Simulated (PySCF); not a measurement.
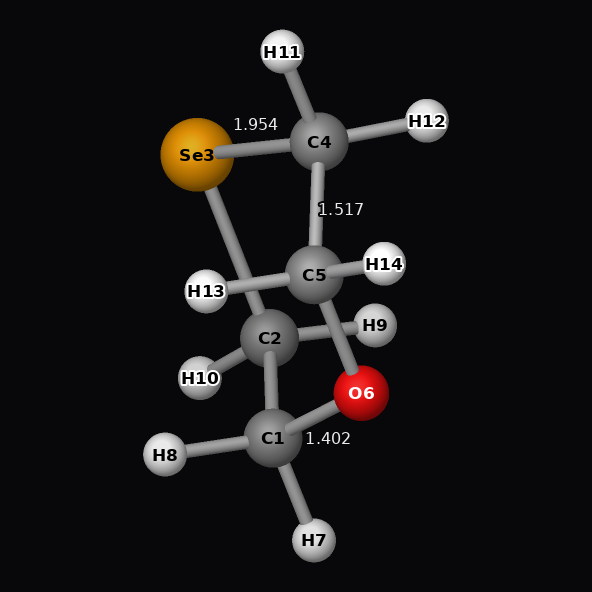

Bond lengths are marked in Å; every bond is drawn as one stick. The computed structure is the end point of a PBE0-D3(BJ)/def2-SVP optimisation. No frequency run is at hand to confirm it as a minimum.

### Assign a bond order to each marked bond.

C1–O6 single; Se3–C4 single; C4–C5 single.

### Write the SMILES.

C1C[Se]CCO1

Time and hardware: the PBE0-D3(BJ)/def2-SVP geometry optimisation behind this (14 atoms in its input) took 87 s of wall time on one thread (processor not recorded).
